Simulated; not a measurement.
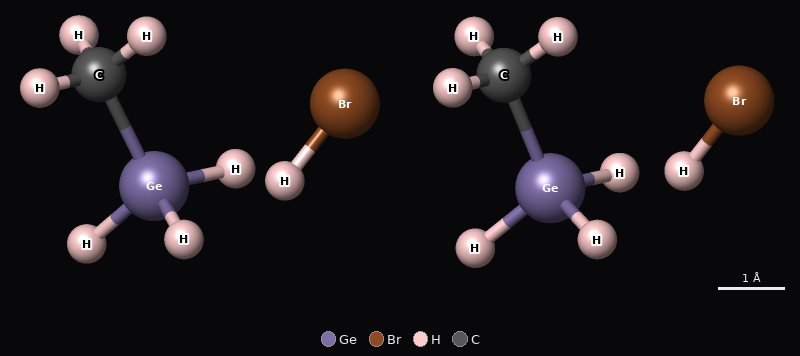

Two geometries of CH7BrGe, drawn at one scale. One is the start of a relaxation, the other its converged end. A ball-and-stick model, seen at a tilt.

Theory: RKS BLYP-D4/def2-SVP. (no spin polarisation; force threshold 0.03 eV/Å; at most 50 steps)

Q: Which of the two is the end point?

A: The right one is the relaxed one. The run prepares an end point of a later path (reaction) calculation, from a guessed geometry. The Br atom moves most after the best rigid fit: 0.57 Å. By element the largest moves are Br 0.57 Å, H 0.43 Å, Ge 0.15 Å, C 0.08 Å. Among the contacts that change: Ge–H 1.529 → 1.565 Å, Br–H 1.483 → 1.448 Å, Ge–H 1.550 → 1.554 Å. After 8 accepted moves (9 points after the start) the energy has fallen by 1.46 kcal/mol. The largest force component goes from 0.65 to 0.022 eV/Å. The line search rejected the trial step at point 2 of the run. Cost: 24 s on 2 threads of Arm Neoverse V1, with other jobs on the host, peak memory 0.16 GiB.
